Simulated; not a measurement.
## 1T-TiSe2 5 layers, AA: dipole of the cell against applied field, fitted and tested on a withheld row

System: 1T-TiSe2 5 layers, AA, 10 Se and 5 Ti in the cell. Cell as run: a = 3.480, b = 3.480, c = 44.689 Å, angles 90.0, 90.0, 120.0°, 15 atoms. From the study “5-layer 1T-TiSe2 (AA) in a perpendicular field”.

Method: plane-wave DFT, PBE-D3(BJ), built-in PAW; response to a field along the normal, atoms held. The program's warnings: xc potential rough in thin density. There is no gap over 0.03 eV, with or without the field. The main runs have no spin polarisation; a magnetic state could lie lower and would change these results. Spin-orbit coupling is left out.

Computed values, one withheld:

```
applied field (V/Å)  dipole of the cell (e·Å)
              -0.25                   -0.4179
              -0.03                   -0.0501
                  0                    0.0000
               0.03                    0.0501
               0.15                         ?
               0.25                    0.4179
```

**Question.** Choose a law, fit it, and give the withheld dipole of the cell (applied field = 0.15 V/Å).

**Law.** In a weak field the induced dipole is proportional to the field, so the points should lie on a straight line whose intercept is the permanent dipole. In symbols, p = c0 + c1 F, with dipole of the cell in e·Å.

**Fit.** Least squares on 5 rows: the means are 0 for F and 0 for the value; the sums about the means are Sxx = 0.1268 and Sxy = 0.211956. So c1 = Sxy/Sxx = 1.67158 and c0 = 0 − c1 × 0 = 0.

```
applied field (V/Å)  computed       fit  computed − fit
              -0.25   -0.4179  -0.41790         0.00000
              -0.03   -0.0501  -0.05015         0.00005
                  0    0.0000   0.00000         0.00000
               0.03    0.0501   0.05015        -0.00005
               0.25    0.4179   0.41790         0.00000
```

The slope, 1.67 e Å²/V, is the response of the cell; times 14.40 eV Å it is a polarisability volume α of 24.1 Å³. Over the cell's area of 10.49 Å², 4πα/A = 28.8 Å, which in a slab model is d (1 − 1/ε).

**Prediction.** At applied field = 0.15 V/Å the law predicts 0.25074 e·Å. The computed value is 0.2507 e·Å, within one unit of its last digit of the prediction. The row lies between fitted rows, so this is an interpolation. The miss is of the size of the rounding of the printed values.

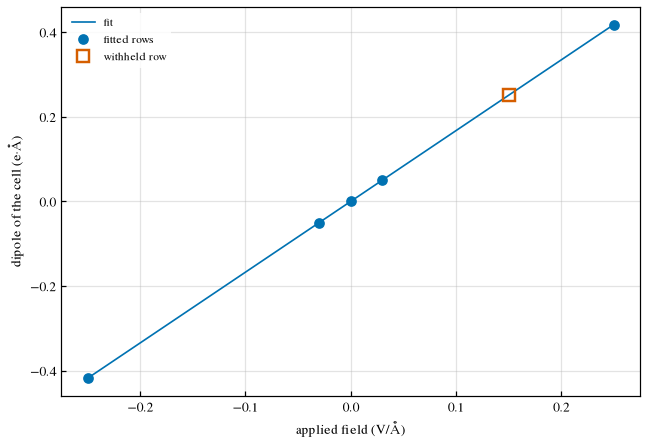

The rows, the fitted law and the withheld row.

Wall times in the study that this comes from, which may hold more runs than are used here (PBE-D3(BJ), TiSe2, 15 atoms, k-mesh 18×18×1, cutoff 420 eV), all on 8 threads of Arm Neoverse V2, shared host:

| run | runs | wall time |
| --- | --- | --- |
| SCF, bands and DOS | 2 | 92 s to 1.7 min each |
| SCF and bands | 4 | 84 to 88 s each |

[Logs are printed without paths, hosts, clocks, repeated set-up lines and the standing remarks that a program may print on its own settings, such as how far it seeks lower states.]

[Hosts, paths, dates, database ids (printed as entryN), source tags and the programs' standing remarks are cut or masked in the printed files.]

[Maps of the electrostatic potential energy from the program leave out the sawtooth potential of an applied field or a dipole correction, so their vacuum need not be flat; planar profiles and work functions include it.]
